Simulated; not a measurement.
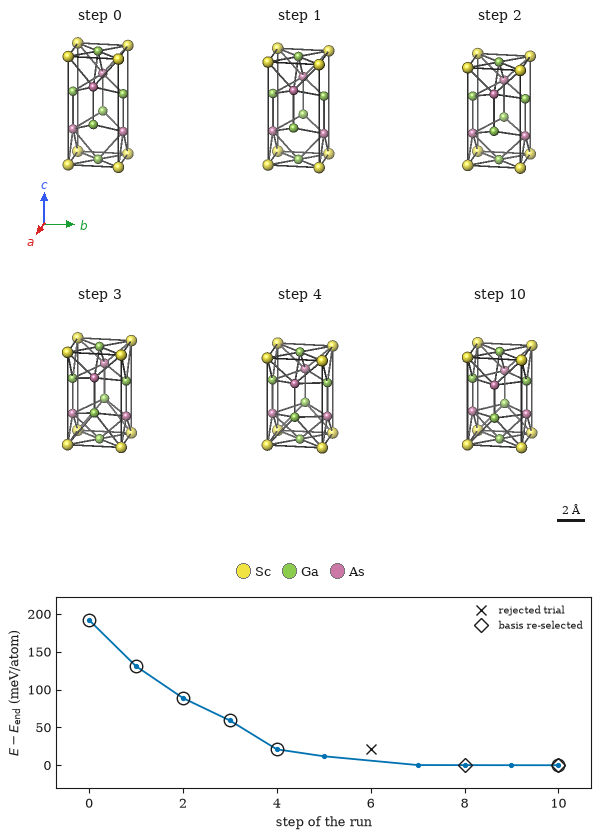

Frames of a relaxation of crystalline ScGa3As2 (a generated structure, set up in P-4m2) (coarse preliminary run), marked on the history of the run. A ball-and-stick model of the cell of the calculation, seen slightly off an axis.

All numbers below come from an electronic-structure code, DFT PBE, scalar-relativistic, plane waves, PAW. (plane-wave cutoff 420 eV; k-point mesh 4 × 4 × 2; occupations gaussian; smearing width 0.1 eV; no spin polarisation; cell and atoms relaxed; force threshold 0.04 eV/Å; at most 70 steps)

> What happens along the run?

The largest moves relative to the cell, 0.42 Å, are those of Ga atoms. Largest moves by element: Ga 0.42 Å, As 0.22 Å. Sc stays in place. The drawn cell changes as follows: a = b 3.824 → 4.116 Å (+7.6 %), c 8.426 → 6.802 Å (−19.3 %); the volume changes by −6.5 %. Among the contacts that change: Ga–Sc 3.755 → 3.003 Å, As–Ga 2.932 → 2.566 Å, Ga–Sc 2.704 → 2.910 Å, As–Ga 2.962 → 2.904 Å. Bond angles that change, for instance: As–Ga–As 140.6° → 174.5°, As–Ga–As 109.7° → 92.7°, As–Ga–As 83.5° → 89.9°. The space group stays P-4m2 (No. 115). After 7 accepted moves (10 points after the start) the energy has fallen by 192 meV per atom. Largest force component: 0.4 eV/Å at the start, 0.016 eV/Å at the end. Pressure: −0.51 GPa at the start and −0.13 GPa at the end. The line search rejected the trial step at point 6 of the run, counted from 0. The SCF was repeated twice at an unchanged geometry on a basis and grid sized afresh for the cell, which shifted the energy by 0.1 meV per atom at most. Energy changes below include the shifts from bases selected anew. From step 0 to 1: Ga atoms move most (0.09 Å), volume −1.5 %, energy −61.1 meV per atom. From step 1 to 2: Ga atoms move most (0.07 Å), volume +0.4 %, energy −42.1 meV per atom. From step 2 to 3: Ga atoms move most (0.03 Å), volume −1.4 %, energy −29.7 meV per atom. From step 3 to 4: Ga atoms move most (0.15 Å), volume −1.2 %, energy −38.2 meV per atom. From step 4 to 10: As atoms move most (0.16 Å), volume −2.8 %, energy −21.1 meV per atom.

```
step  E − E(0), meV/atom  largest force component, eV/Å  pressure, GPa  volume, Å³/atom                      note
   0                0.00                         0.4013          -0.51           20.539                          
   1              -61.08                         0.1867           0.38           20.224                          
   2             -103.20                         0.1104           0.15           20.297                          
   3             -132.91                         0.3790           0.53           20.007                          
   4             -171.07                         0.5841          -0.38           19.767                          
   5             -180.24                         0.2629           0.01           19.344                          
   6             -170.77                         0.6531          -1.81           19.637                  rejected
   7             -191.89                         0.0055           0.36           19.055                          
   8             -191.99                         0.0055           0.39           19.055  same geometry, new basis
   9             -192.09                         0.0156          -0.13           19.207                          
  10             -192.13                         0.0156          -0.13           19.207  same geometry, new basis
```

Limits of the set-up: the k-point mesh may be coarse for a cell with partly filled bands.

Time and hardware: the PBE cell relaxation behind this (6 atoms in its input) needed 2.7 min of wall time on one thread of Arm Neoverse N1, with a peak memory of 0.39 GiB. Command: `dft run input.yaml --threads 1 --pin off --max-ram 2560MiB --backend cpu --events-out ev --progress --plain --runs-dir out`. The host was shared, and the program was a development build.
